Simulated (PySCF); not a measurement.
**Run report: C$_{4}$H$_{5}$F$_{3}$O, NMR shielding calculation**

C$_{4}$H$_{5}$F$_{3}$O, computed with GIAO X3LYP/pcSseg-1 NMR shielding, non-relativistic, gas phase (PySCF 2.14.0).

The geometry comes from this level: GFN2-xTB. It belongs to a series of runs on one base structure; here: X3LYP/pcSseg-1; guess atom. Figures and captions count atoms from 1; the log counts them from 0 in places.

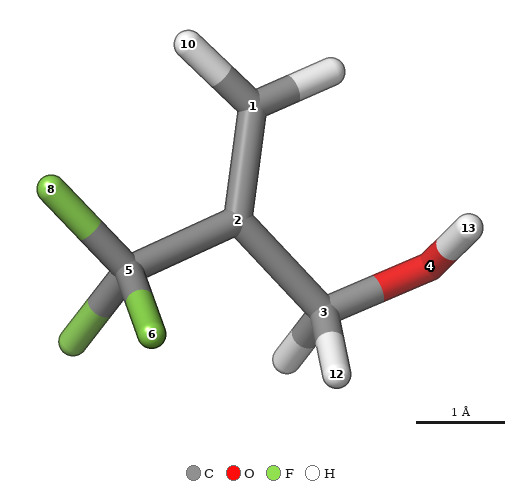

**Figure 1.** The input geometry (stick view, seen at a tilt; atoms are numbered from 1 in the order of the input). Bond lengths as drawn: C–C 1.32 to 1.51 Å, C–F 1.34 to 1.35 Å, C–H 1.08 to 1.10 Å, C–O 1.40 Å and H–O 0.96 Å.

Input:
```
{"job": {"kind": "nmr", "xc": "X3LYP", "basis": "pcSseg-1", "pop": true, "scf": {"guess": "atom"}}, "charge": 0, "multiplicity": 1}
C     -0.550767     1.326555    -0.555900
C     -0.206474     0.121674    -0.133240
C      1.207932    -0.335444     0.138310
O      2.160055     0.680109     0.028042
C     -1.236103    -0.945587     0.120222
F     -1.224771    -1.359256     1.402767
F     -1.015377    -2.043795    -0.624099
F     -2.488382    -0.553863    -0.138004
H      0.201091     2.071538    -0.751278
H     -1.575800     1.598317    -0.736955
H      1.483895    -1.091277    -0.605358
H      1.242386    -0.813020     1.130230
H      1.997927     1.344537     0.707535
```

The first line tells a small driver script what to run in PySCF; the rest is the geometry in Å.

Run as:
```bash
OMP_NUM_THREADS=1 python <driver script> task.json out
```

Output:
```
final grid: 117712 points
cycle   1  E = -529.6285519692  dE =  2.008e+00  |g| = 1.276e+00  |ddm| = 3.386e+00
cycle   2  E = -529.4505656540  dE =  1.780e-01  |g| = 1.621e+00  |ddm| = 2.255e+00
cycle   3  E = -529.9343638477  dE = -4.838e-01  |g| = 1.952e-01  |ddm| = 1.503e+00
cycle   4  E = -529.9411997834  dE = -6.836e-03  |g| = 6.932e-02  |ddm| = 2.207e-01
cycle   5  E = -529.9421539051  dE = -9.541e-04  |g| = 2.423e-02  |ddm| = 7.362e-02
cycle   6  E = -529.9422787505  dE = -1.248e-04  |g| = 7.414e-03  |ddm| = 2.155e-02
cycle   7  E = -529.9422917441  dE = -1.299e-05  |g| = 1.706e-03  |ddm| = 7.473e-03
cycle   8  E = -529.9422922928  dE = -5.488e-07  |g| = 2.854e-04  |ddm| = 1.450e-03
cycle   9  E = -529.9422923019  dE = -9.087e-09  |g| = 1.679e-04  |ddm| = 2.600e-04
cycle  10  E = -529.9422923063  dE = -4.362e-09  |g| = 2.186e-05  |ddm| = 1.277e-04
cycle  11  E = -529.9422923064  dE = -7.913e-11  |g| = 6.157e-06  |ddm| = 2.606e-05
converged SCF energy = -529.9422923064

GIAO shielding tensors (ppm)
atom      isotropic    diamagn.    paramagn.     s11        s22        s33       span
  0 C       61.925     251.383    -189.458    -50.970     58.093    178.654    229.624
  1 C       29.359     266.812    -237.453    -85.577     46.287    127.367    212.944
  2 C      115.378     240.518    -125.141     94.524    102.816    148.794     54.270
  3 O      307.857     387.023     -79.166    269.446    289.279    364.846     95.400
  4 C       47.729     240.584    -192.855     43.954     44.696     54.536     10.581
  5 F      249.909     475.107    -225.198    158.210    248.341    343.176    184.966
  6 F      250.293     474.601    -224.308    159.767    250.566    340.547    180.780
  7 F      262.234     473.674    -211.440    178.465    257.388    350.850    172.384
  8 H       26.020      31.419      -5.399     23.560     24.519     29.980      6.420
  9 H       25.696      30.633      -4.937     22.728     24.163     30.197      7.470
 10 H       27.098      28.047      -0.949     21.933     28.431     30.931      8.998
 11 H       27.061      28.986      -1.925     21.349     28.198     31.636     10.287
 12 H       31.532      32.327      -0.795     23.330     28.553     42.713     19.383
```

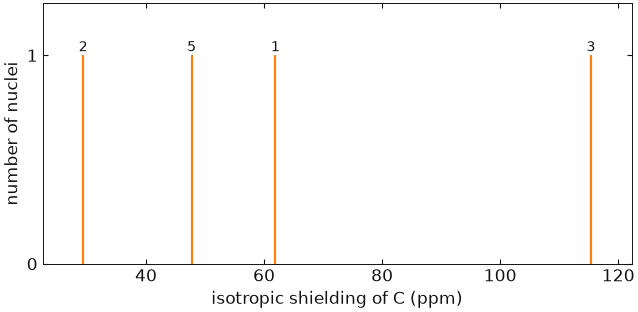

**Figure 2.** Isotropic shieldings of the carbon nuclei in this fixed geometry, labelled by atom number; shielding grows to the right, so chemical shift grows to the left. The least shielded is C2 (29.4 ppm), the most shielded C3 (115.4 ppm).

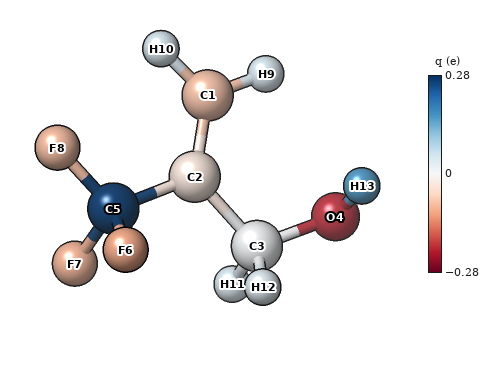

**Figure 3.** Hirshfeld charges, as the colour of each atom (ball-and-stick view, seen at a tilt; atoms are numbered from 1 in the order of the input). By element: C −0.08 to +0.27, O −0.21, F −0.10 to −0.09 and H +0.03 to +0.17 e.

Summary:

```tsv
quantity	value
outcome	converged
total energy	−529.942292 hartree
HOMO	−8.12 eV
LUMO	−0.78 eV
dipole moment	1.97 D
isotropic shielding, C	29.4 to 115.4 ppm
isotropic shielding, O	307.9 ppm
isotropic shielding, F	249.9 to 262.2 ppm
isotropic shielding, H	25.7 to 31.5 ppm
hardware	1 CPU thread, shared host
wall time	20 s
peak memory	0.73 GiB
```

Remarks:

Settings chosen away from the usual ones: X3LYP/pcSseg-1; guess atom.

Hardware: one thread of Arm Neoverse V2. The machine was shared with other jobs.
